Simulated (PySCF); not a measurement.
**C$_{4}$H$_{7}$FOSi: density, localisation and related maps**

Input file:

```
{"job": {"kind": "uv", "xc": "PBE0", "basis": "def2-SVPD", "nstates": 8, "ntriplets": 3}, "charge": 0, "multiplicity": 1}
O      0.358073     0.594326    -1.246309
C      0.343634     0.072851    -0.150221
C      1.579561    -0.263057     0.584059
C      2.768400    -0.001137     0.056235
F      3.908268    -0.286573     0.681185
C     -0.945511    -0.261463     0.522812
Si    -2.349427     0.286489    -0.652531
H      1.491212    -0.724877     1.555551
H      2.918495     0.458669    -0.911040
H     -0.984594     0.241730     1.490211
H     -0.969178    -1.330956     0.737857
H     -2.245951    -0.465169    -1.897607
H     -2.266967     1.728953    -0.848736
H     -3.606693    -0.050258     0.026499
```

Run with:

```sh
OMP_NUM_THREADS=1 python probes_run.py task.json out
```

Geometry: GFN2-xTB.

The calculation used PySCF 2.14.0, PBE0/def2-SVPD, SCF density, gas phase.

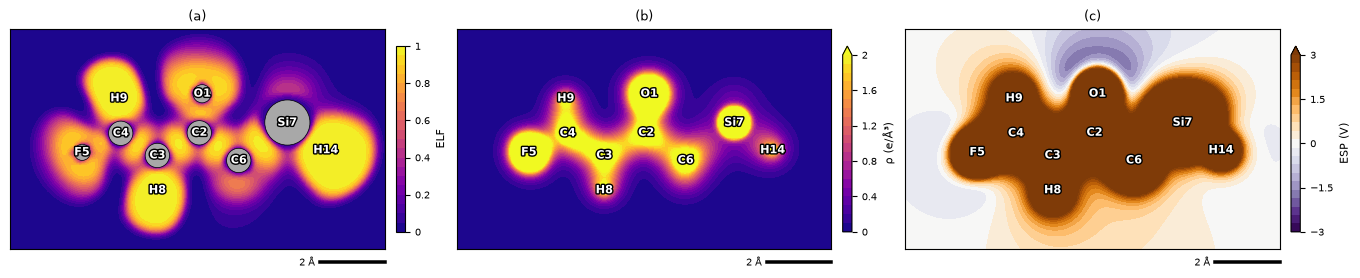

Figure 1. (a) ELF; (b) total electron density; (c) molecular electrostatic potential on the plane of atoms C3, C4 and H9. Grey discs cover the atomic cores in the ELF map.

Question: What does the map show?

Answer:
- Atoms in the plane: O, C, F, Si and H.
- C–O (1.21 Å): ρ at the midpoint is about 3.3 e/Å³; the ELF peaks at about 0.85 between the atoms (a multiple bond).
- C–C (1.33 Å): the density is about 2.3 e/Å³ at the midpoint; the ELF peaks at about 0.95 between the atoms: a multiple bond.
- C–F (1.33 Å): ρ at the midpoint is about 2.4 e/Å³; the ELF peaks at about 0.85 between the atoms; a polar covalent bond.
- C–Si (1.91 Å): the density is about 0.9 e/Å³ at the midpoint; the ELF peaks at about 0.95 between the atoms; a shared electron pair.
- C–H (1.08 Å): ρ at the midpoint is about 2 e/Å³; the ELF climbs to about 1 towards the hydrogen, as it does in any bond to H (an ordinary covalent bond to hydrogen).
- The ELF also peaks beside F5 and O1, away from the bonds: lone-pair regions.
- In this plane, outside the dense part of the molecule, the potential is most negative (−1.7 V) near O1.

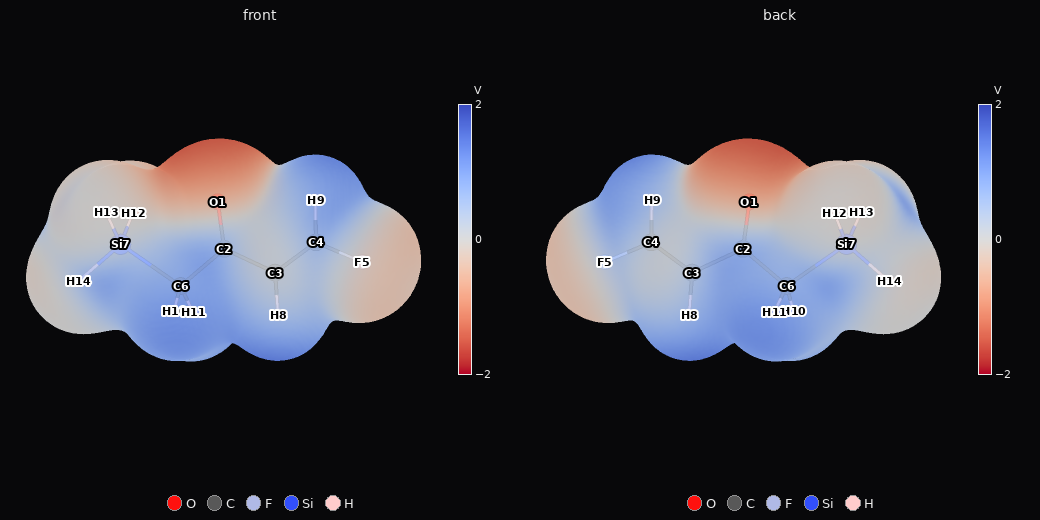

Figure 2. The electrostatic potential painted on the density surface at 0.002 e/bohr³, seen from the front and from behind; red is negative and blue positive.

Question: Where is the surface potential most negative and most positive?

Answer: The most negative region (about −1.5 V) lies over O1, the most positive (about +1.4 V) over H8. O1 is a likely acceptor of a hydrogen bond.

Question: What dipole moment does the calculation give?

Answer: Its dipole moment is 2.04 D.

The TDDFT PBE0/def2-SVPD run behind this (14 atoms in its input) took 91 s of wall time on one thread of Intel Xeon at 2.5 GHz, with a peak memory of 0.82 GiB. The host was shared with other jobs, which can slow a run.
